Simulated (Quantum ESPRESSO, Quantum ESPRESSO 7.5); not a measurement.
**Ga2S2, 1 layer, stepped through the field along the normal**

Aim: how the results for Ga2S2, 1 layer change with the field along the normal.

Calculated with Quantum ESPRESSO 7.5; plane-wave DFT, PBE, GBRV ultrasoft pseudopotentials (geometry by pw.x at PBE-D3(BJ), GBRV ultrasoft).

## 1. The starting structure

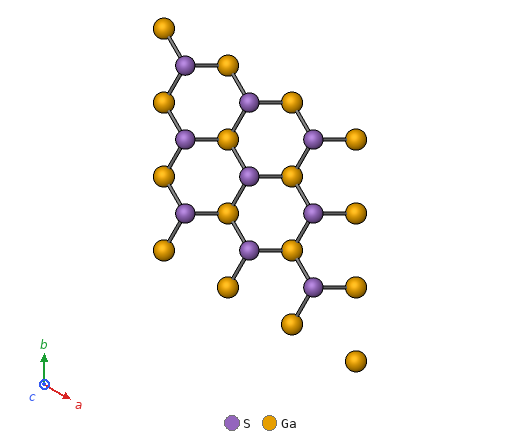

The cell as given, from above (sulfur purple, gallium orange). 3×3×1 cells are drawn. Some periodic images of atoms are drawn too.

The cell holds 4 atoms: 2 S and 2 Ga. Its edges and angles: a = 3.588 Å, b = 3.588 Å, c = 21.439 Å, α = 90.0°, β = 90.0°, γ = 120.0°. It derives from Ga2S2. Vacuum lies along c.

Coordinates:

```cif
data_structure
_symmetry_space_group_name_H-M 'P 1'
_symmetry_Int_Tables_number 1
_cell_length_a 3.5880
_cell_length_b 3.5880
_cell_length_c 21.4388
_cell_angle_alpha 90.000
_cell_angle_beta 90.000
_cell_angle_gamma 120.000
_cell_volume 239.02
loop_
_atom_site_label
_atom_site_type_symbol
_atom_site_fract_x
_atom_site_fract_y
_atom_site_fract_z
_atom_site_occupancy
S1 S 0.33333 0.66667 0.39648 1
Ga2 Ga 0.00000 0.00000 0.44309 1
Ga3 Ga 0.00000 0.00000 0.55691 1
S4 S 0.33333 0.66667 0.60352 1
```

Set-up: Cell and atoms are relaxed without a field with a D3(BJ) correction and then held. Sawtooth field with dipole correction, 17 Å of vacuum in the starting cell, Fermi-Dirac smearing of 0.002 Ry; bands along a path at each field.

Members -0.05, 0.1, -0.1, 0.2, -0.2, 0.3 and -0.3 took the same steps and show in the table alone.

## 2. Variable-cell relaxation of the reference

What the set-up leaves free in this member is relaxed.

ref.relax.in

```
&control
  prefix = 'ref.relax'
  outdir = './out'
  pseudo_dir = './pseudo'
  nstep = 80
  forc_conv_thr = 0.0004
  calculation = 'vc-relax'
  etot_conv_thr = 1e-06
/
&system
  ibrav = 0
  nat = 4
  ntyp = 2
  ecutwfc = 50
  ecutrho = 250
  vdw_corr = 'grimme-d3'
  dftd3_version = 4
  occupations = 'smearing'
  smearing = 'fd'
  degauss = 0.004
/
&electrons
  conv_thr = 1e-09
  mixing_beta = 0.4
  electron_maxstep = 120
  mixing_mode = 'plain'
/
&ions
/
&cell
  cell_dofree = '2Dxy'
  press_conv_thr = 0.3
/
ATOMIC_SPECIES
  S   32.0600  s_pbe_v1.4.uspp.F.UPF
  Ga  69.7230  ga_pbe_v1.4.uspp.F.UPF
CELL_PARAMETERS angstrom
  3.58800000000000 0.00000000000000 0.00000000000000
  -1.79400000000000 3.10729914877857 0.00000000000000
  0.00000000000000 0.00000000000000 21.43875161038084
ATOMIC_POSITIONS crystal
  S   0.333333333300 0.666666666700 0.396478309674
  Ga  0.000000000000 0.000000000000 0.443093701435
  Ga  0.000000000000 0.000000000000 0.556906298565
  S   0.333333333300 0.666666666700 0.603521690326
K_POINTS automatic
  12 12 1 0 0 0
```

Started as:

```sh
> OMP_NUM_THREADS=1 mpirun -n 4 pw.x -nk 4 -in ref.relax.in > ref.relax.out
```

Output:

```text
Program PWSCF v.7.5 starts
[citation notice left out]

     Parallel version (MPI & OpenMP), running on       4 processor cores
     Number of MPI processes:                 4
     Threads/MPI process:                     1

     MPI processes distributed on     1 nodes
[...]
Current dimensions of program PWSCF are:
     Max number of different atomic species (ntypx) = 10
     Max number of k-points (npk) =  40000
     Max angular momentum in pseudopotentials (lmaxx) =  4
     Message from routine setup:
     using ibrav=0 with symmetry is DISCOURAGED, use correct ibrav instead

     K-points division:     npool     =       4
     Subspace diagonalization in iterative solution of the eigenvalue problem:
     a serial algorithm will be used

     G-vector sticks info
     --------------------
     sticks:   dense  smooth     PW     G-vecs:    dense   smooth      PW
     Sum         793     637    187               107567    77091   12441

     Using Slab Decomposition

     bravais-lattice index     =            0
     lattice parameter (alat)  =       6.7803  a.u.
     unit-cell volume          =    1612.9897 (a.u.)^3
     number of atoms/cell      =            4
     number of atomic types    =            2
     number of electrons       =        50.00
     number of Kohn-Sham states=           30
     kinetic-energy cutoff     =      50.0000  Ry
     charge density cutoff     =     250.0000  Ry
     scf convergence threshold =      1.0E-09
     mixing beta               =       0.4000
     number of iterations used =            8  plain     mixing
     energy convergence thresh.=      1.0E-06
     force convergence thresh. =      4.0E-04
     press convergence thresh. =      3.0E-01
     Exchange-correlation=  SLA  PW   PBX  PBC
                           (   1   4   3   4   0   0   0)
     nstep                     =           80

     celldm(1)=   6.780337  celldm(2)=   0.000000  celldm(3)=   0.000000
     celldm(4)=   0.000000  celldm(5)=   0.000000  celldm(6)=   0.000000

     crystal axes: (cart. coord. in units of alat)
               a(1) = (   1.000000   0.000000   0.000000 )
               a(2) = (  -0.500000   0.866025   0.000000 )
               a(3) = (   0.000000   0.000000   5.975126 )

     reciprocal axes: (cart. coord. in units 2 pi/alat)
               b(1) = (  1.000000  0.577350 -0.000000 )
               b(2) = (  0.000000  1.154701  0.000000 )
               b(3) = (  0.000000 -0.000000  0.167360 )

     PseudoPot. # 1 for S  read from file:
     ./pseudo/s_pbe_v1.4.uspp.F.UPF
     Pseudo is Ultrasoft + core correction, Zval =  6.0
     Generated by new atomic code, or converted to UPF format
     Using radial grid of  907 points,  6 beta functions with:
                l(1) =   0
                l(2) =   0
                l(3) =   1
                l(4) =   1
                l(5) =   2
                l(6) =   2
     Q(r) pseudized with  8 coefficients,  rinner =    1.300   1.300   1.300
                                                       1.300   1.300

     PseudoPot. # 2 for Ga read from file:
     ./pseudo/ga_pbe_v1.4.uspp.F.UPF
     Pseudo is Ultrasoft + core correction, Zval = 19.0
     Generated by new atomic code, or converted to UPF format
     Using radial grid of  871 points,  6 beta functions with:
                l(1) =   0
                l(2) =   0
                l(3) =   1
                l(4) =   1
                l(5) =   2
                l(6) =   2
     Q(r) pseudized with  8 coefficients,  rinner =    1.250   1.250   1.250
                                                       1.250   1.250

     atomic species   valence    mass     pseudopotential
     S                 6.00    32.06000     S ( 1.00)
     Ga               19.00    69.72300     Ga( 1.00)

     12 Sym. Ops. (no inversion) found

   Cartesian axes

     site n.     atom                  positions (alat units)
         1        S      tau(   1) = (  -0.0000000   0.5773503   2.3690078  )
         2        Ga     tau(   2) = (   0.0000000   0.0000000   2.6475406  )
         3        Ga     tau(   3) = (   0.0000000   0.0000000   3.3275852  )
         4        S      tau(   4) = (  -0.0000000   0.5773503   3.6061181  )

     --------------------------------------------
     DFT-D3 Dispersion Correction (3-body terms):
     --------------------------------------------
       Reference C6 values for interpolation:

         atom   Coordination number   C6
         S          0.000           268.01
         S          0.995           261.99
         S          1.990           251.62
         Ga         0.000           967.50
         Ga         0.960           843.30
         Ga         1.931           515.75
         Ga         2.923           344.63

       Values used:

         atom   Coordination number  R0_AB[au]  C6      C8
         S          3.116            3.128    251.62  12327.26
         Ga         4.390            3.740    344.63  38742.75
         Ga         4.390            3.740    344.63  38742.75
         S          3.116            3.128    251.62  12327.26

         Molecular C6 ( Ry / a.u.^6 ) =      4729.62

     number of k points=    19  Fermi-Dirac smearing, width (Ry)=  0.0040
                       cart. coord. in units 2pi/alat
        k(    1) = (   0.0000000   0.0000000   0.0000000), wk =   0.0138889
        k(    2) = (   0.0000000   0.0962250   0.0000000), wk =   0.0833333
        k(    3) = (   0.0000000   0.1924501   0.0000000), wk =   0.0833333
        k(    4) = (   0.0000000   0.2886751   0.0000000), wk =   0.0833333
        k(    5) = (   0.0000000   0.3849002   0.0000000), wk =   0.0833333
        k(    6) = (   0.0000000   0.4811252   0.0000000), wk =   0.0833333
        k(    7) = (   0.0000000  -0.5773503   0.0000000), wk =   0.0416667
        k(    8) = (   0.0833333   0.1443376   0.0000000), wk =   0.0833333
        k(    9) = (   0.0833333   0.2405626   0.0000000), wk =   0.1666667
        k(   10) = (   0.0833333   0.3367877   0.0000000), wk =   0.1666667
[...]
k(   19) = (   0.3333333   0.5773503   0.0000000), wk =   0.0277778

     Dense  grid:   107567 G-vectors     FFT dimensions: (  36,  36, 216)

     Smooth grid:    77091 G-vectors     FFT dimensions: (  32,  32, 192)

     Estimated max dynamical RAM per process >     192.20 MB

     Estimated total dynamical RAM >     690.01 MB

     Initial potential from superposition of free atoms

     starting charge      47.9999, renormalised to      50.0000

     negative rho (up, down):  1.795E-04 0.000E+00
[...]
estimated scf accuracy    <       0.00009935 Ry

[...]
iteration #  8     ecut=    50.00 Ry     beta= 0.40
[...]
negative rho (up, down):  8.571E-05 0.000E+00

[...]
End of self-consistent calculation

[...]
the Fermi energy is    -0.5048 ev

!    total energy              =    -879.13438403 Ry
     estimated scf accuracy    <          2.4E-10 Ry
     smearing contrib. (-TS)   =      -0.00000000 Ry
     internal energy E=F+TS    =    -879.13438403 Ry

     The total energy is F=E-TS. E is the sum of the following terms:
     one-electron contribution =   -3692.28006199 Ry
     hartree contribution      =    1847.77227594 Ry
     xc contribution           =    -114.01640175 Ry
     ewald contribution        =    1079.45076657 Ry
     DFT-D3 Dispersion         =      -0.06096280 Ry

     convergence has been achieved in   8 iterations

     negative rho (up, down):  8.571E-05 0.000E+00

     Forces acting on atoms (cartesian axes, Ry/au):

     atom    1 type  1   force =    -0.00000000   -0.00000000   -0.00831221
     atom    2 type  2   force =     0.00000000    0.00000000   -0.01022318
     atom    3 type  2   force =     0.00000000    0.00000000    0.01022318
     atom    4 type  1   force =     0.00000000    0.00000000    0.00831221

     Total force =     0.018634     Total SCF correction =     0.000132

     Computing stress (Cartesian axis) and pressure

     negative rho (up, down):  8.571E-05 0.000E+00
          total   stress  (Ry/bohr**3)                   (kbar)     P=        3.58
   0.00000255  -0.00000000   0.00000000            0.38       -0.00        0.00
  -0.00000000   0.00000255   0.00000000           -0.00        0.38        0.00
  -0.00000000   0.00000000   0.00006799           -0.00        0.00       10.00

     Energy error            =      1.5E-03 Ry
     Gradient error          =      1.0E-02 Ry/Bohr
     Cell gradient error     =      3.8E-01 kbar

     number of scf cycles    =   3
     number of bfgs steps    =   2

     enthalpy           old  =    -879.1329312171 Ry
     enthalpy           new  =    -879.1343840289 Ry

     CASE: enthalpy          _new < enthalpy          _old

     new trust radius        =       0.0205936296 bohr
     new conv_thr            =       0.0000000003 Ry

     new unit-cell volume =   1628.07974 a.u.^3 (   241.25653 Ang^3 )
     density =      1.40112 g/cm^3

CELL_PARAMETERS (angstrom)
   3.604744382  -0.000000000   0.000000000
  -1.802372191   3.121800209   0.000000000
   0.000000000   0.000000000  21.438751610

ATOMIC_POSITIONS (crystal)
S                0.3333333333        0.6666666667        0.3940251959
Ga               0.0000000000       -0.0000000000        0.4441123717
Ga              -0.0000000000        0.0000000000        0.5558876283
S                0.3333333333        0.6666666667        0.6059748041

[...]
NEW-OLD atomic charge density approx. for the potential
     New effective cutoffs (rho, wfc):  249.90   49.94

     negative rho (up, down):  9.064E-05 0.000E+00

     total cpu time spent up to now is      106.0 secs

     per-process dynamical memory:   112.0 Mb

[...]
!    total energy              =    -879.13478740 Ry
[...]
Total force =     0.017373     Total SCF correction =     0.000036
[...]
number of bfgs steps    =   3
[...]
new trust radius        =       0.0226529925 bohr
[...]
!    total energy              =    -879.13521815 Ry
[...]
Total force =     0.013380     Total SCF correction =     0.000011
[...]
number of bfgs steps    =   4
[...]
new trust radius        =       0.0339794888 bohr
[...]
!    total energy              =    -879.13563765 Ry
[...]
Total force =     0.005407     Total SCF correction =     0.000060
[...]
number of bfgs steps    =   5
[...]
new trust radius        =       0.0176003505 bohr
[...]
!    total energy              =    -879.13572916 Ry
[...]
Total force =     0.000460     Total SCF correction =     0.000052
[...]
number of bfgs steps    =   6
[...]
new trust radius        =       0.0046011749 bohr
[...]
!    total energy              =    -879.13575436 Ry
[...]
Total force =     0.001604     Total SCF correction =     0.000006
[...]
number of bfgs steps    =   7
[...]
new trust radius        =       0.0050612924 bohr
[...]
Self-consistent Calculation

     iteration #  1     ecut=    50.00 Ry     beta= 0.40
     Davidson diagonalization with overlap
     ethr =  1.00E-06,  avg # of iterations =  3.0

     Threshold (ethr) on eigenvalues was too large:
     Diagonalizing with lowered threshold

     Davidson diagonalization with overlap
     ethr =  4.55E-09,  avg # of iterations =  6.2

     negative rho (up, down):  7.865E-05 0.000E+00

     total cpu time spent up to now is      268.8 secs

     total energy              =    -879.13577696 Ry
     estimated scf accuracy    <       0.00000326 Ry

[...]
iteration #  8     ecut=    50.00 Ry     beta= 0.40
[...]
negative rho (up, down):  8.259E-05 0.000E+00

[...]
End of self-consistent calculation

          k = 0.0000 0.0000 0.0000 (  9673 PWs)   bands (ev):

   -95.3643 -95.3643 -95.3633 -95.3633 -95.3266 -95.3120 -15.9772 -15.8387
   -15.8387 -15.7802 -15.7802 -15.7568 -15.7568 -15.7050 -15.6098 -15.6098
   -15.0987 -14.7861  -7.7531  -5.0520  -2.6247  -2.6247  -2.5278  -2.5278
    -1.8712   0.7662   1.8362   3.5822   3.5822   3.9776

          k = 0.0000 0.0959 0.0000 (  9661 PWs)   bands (ev):

   -95.3643 -95.3643 -95.3633 -95.3633 -95.3266 -95.3120 -15.9820 -15.8602
   -15.8366 -15.8296 -15.7759 -15.7588 -15.7548 -15.6757 -15.6103 -15.6003
   -15.0013 -14.7063  -7.7028  -5.0471  -3.1274  -3.0037  -2.7357  -2.6262
    -1.8026   1.1654   2.2152   3.2458   3.7168   4.0825

          k = 0.0000 0.1917 0.0000 (  9667 PWs)   bands (ev):

   -95.3644 -95.3643 -95.3633 -95.3633 -95.3266 -95.3121 -16.0037 -15.9010
   -15.8920 -15.8320 -15.7643 -15.7642 -15.7481 -15.6596 -15.6116 -15.5710
   -14.7405 -14.4797  -7.5873  -5.1731  -4.0878  -3.7997  -3.0135  -2.8748
    -1.7679   1.7181   2.1053   3.4658   3.9872   4.0013

          k = 0.0000 0.2876 0.0000 (  9645 PWs)   bands (ev):

   -95.3644 -95.3644 -95.3633 -95.3632 -95.3266 -95.3121 -16.0434 -15.9621
   -15.9035 -15.8281 -15.7718 -15.7482 -15.7365 -15.6600 -15.6133 -15.5388
   -14.3672 -14.1430  -7.5530  -5.8378  -4.9188  -4.0496  -3.3467  -3.1769
    -1.8700   1.4337   1.7438   3.7794   3.7898   4.2024

          k = 0.0000 0.3834 0.0000 (  9635 PWs)   bands (ev):

   -95.3644 -95.3644 -95.3633 -95.3632 -95.3266 -95.3121 -16.0824 -16.0071
   -15.9035 -15.8264 -15.7792 -15.7322 -15.7225 -15.6642 -15.6148 -15.5139
   -13.9424 -13.7573  -7.8415  -6.7405  -5.1996  -3.8907  -3.6413  -3.4465
    -2.2006   0.9846   1.4204   3.4007   3.4848   4.2351

          k = 0.0000 0.4793 0.0000 (  9606 PWs)   bands (ev):

   -95.3644 -95.3643 -95.3633 -95.3632 -95.3266 -95.3121 -16.1086 -16.0345
   -15.9013 -15.8262 -15.7846 -15.7206 -15.7111 -15.6678 -15.6157 -15.4983
   -13.5719 -13.4258  -8.3121  -7.4386  -4.9902  -3.8384  -3.6847  -3.6279
    -2.6859   0.7986   1.1114   3.0136   3.1890   4.1920

[...]
the Fermi energy is    -0.5390 ev

!    total energy              =    -879.13577806 Ry
     estimated scf accuracy    <          3.6E-12 Ry
     smearing contrib. (-TS)   =      -0.00000000 Ry
     internal energy E=F+TS    =    -879.1
```

Run time: 7.8 min. Hardware: 4 MPI ranks of Arm Neoverse V1, shared host; peak memory 0.87 GiB; 31 min of CPU time.

Step by step:

| step | energy less that of the first step (eV) | largest force (eV/Å) | volume (Å³) |
| --- | --- | --- | --- |
| 1 | 0.0000 | 0.8490 | 239.02 |
| 2 | -0.0428 | 0.5443 | 239.92 |
| 3 | -0.0625 | 0.2628 | 240.96 |
| 4 | -0.0680 | 0.2857 | 241.26 |
| 5 | -0.0739 | 0.2302 | 241.46 |
| 6 | -0.0796 | 0.0959 | 241.58 |
| 7 | -0.0808 | 0.0076 | 241.41 |
| 8 | -0.0812 | 0.0272 | 241.15 |
| 9 | -0.0815 | 0.0407 | 240.84 |
| 10 | -0.0819 | 0.0461 | 240.39 |
| 11 | -0.0823 | 0.0389 | 239.71 |
| 12 | -0.0825 | 0.0171 | 239.13 |
| 13 | -0.0825 | 0.0065 | 239.10 |
| 14 | -0.0825 | 0.0064 | 239.10 |

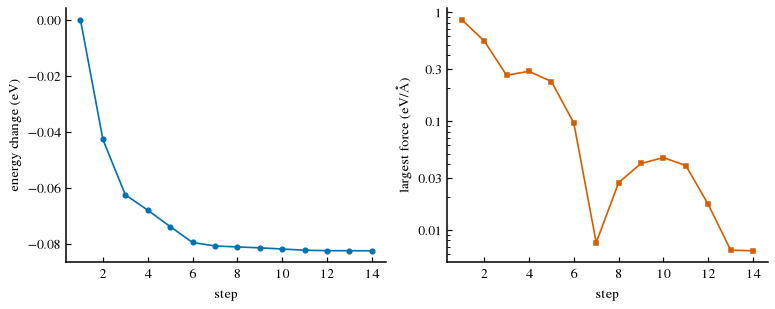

Energy and largest force along the relaxation.

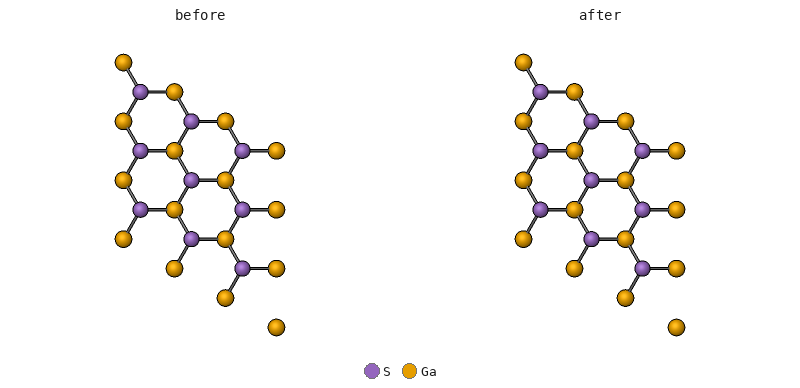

Before and after, at one scale.

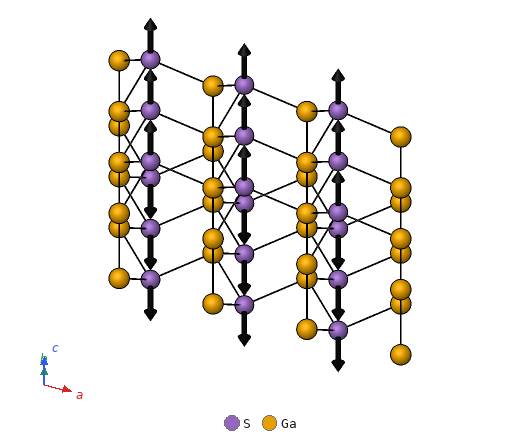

Displacements in the relaxation, exaggerated, measured against the changing cell; the longest in the cell stands for 0.10 Å. 3×3×1 cells are drawn. Some periodic images of atoms are drawn too.

| cell as run | before | after | change |
| --- | --- | --- | --- |
| a (Å) | 3.588 | 3.589 | +0.0 % |
| b (Å) | 3.588 | 3.589 | +0.0 % |

The atoms that moved most (Å, along periodic axes as changes of fractional coordinates times the final cell, across vacuum about the mean position):

| atom | dx | dy | dz | length |
| --- | --- | --- | --- | --- |
| S1 | 0.000 | 0.000 | -0.101 | 0.101 |
| S4 | 0.000 | 0.000 | 0.101 | 0.101 |
| Ga3 | 0.000 | 0.000 | 0.006 | 0.006 |
| Ga2 | 0.000 | 0.000 | -0.006 | 0.006 |

 The last row is no step: it is a fresh SCF in the final cell with a new plane-wave basis, -0 meV from the row before.

Read from the output:

```
free energy  : -11961.2527 eV
Fermi energy : -0.4572 eV
```

(Continued in part 2 of 4.)

[Logs are printed without paths, hosts, clocks, repeated set-up lines and the standing remarks that a program may print on its own settings, such as how far it seeks lower states.]

[Hosts, paths, dates, database ids (printed as entryN), source tags and the programs' standing remarks are cut or masked in the printed files.]

[Maps of the electrostatic potential energy from the unnamed code leave out the sawtooth potential of an applied field or a dipole correction, so their vacuum need not be flat; planar profiles and work functions include it.]
